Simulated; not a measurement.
# Where in k electrons pass: Pt/LiH/Pt

Electrons pass Pt/LiH/Pt along the stacking direction (PBE). Each point is one wave vector in the plane, which is kept on the way through; one spin is counted, at the Fermi level. The mesh has 18 × 18 points. The parts are Pt fcc (111), LiH rock salt (111) and Pt fcc (111). To fit on one net, parts of the stack are strained in the plane by up to 1.0 %. Spin–orbit coupling is left out. The barrier's end planes leave it with Li₅H₄ in the cell rather than whole units of LiH. The barrier has nine atomic layers.

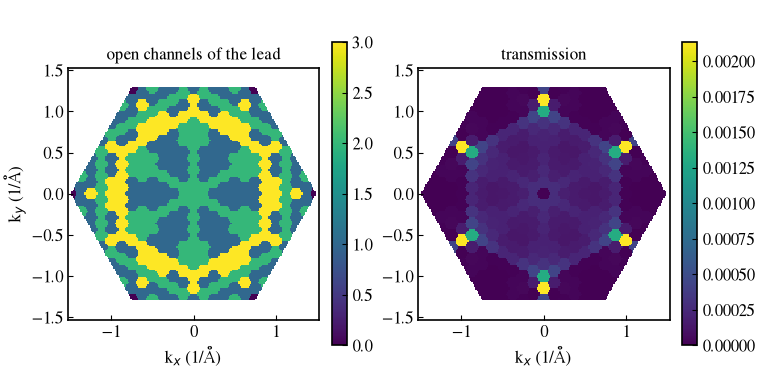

Averaged over the zone the lead offers 1.79 channels a cell and 0.00019 passes, 0.011 %. PBE makes the gap of a barrier too small, which as a rule lets too much through.

Unless a measurement is named, the values are calculated.

Measured cost: 3 min on 4 threads of Arm Neoverse N1, shared host (SCF, transmission and DOS, PBE, Li5H4Pt16, 25 atoms, k-mesh 12×12×1, cutoff 420 eV).
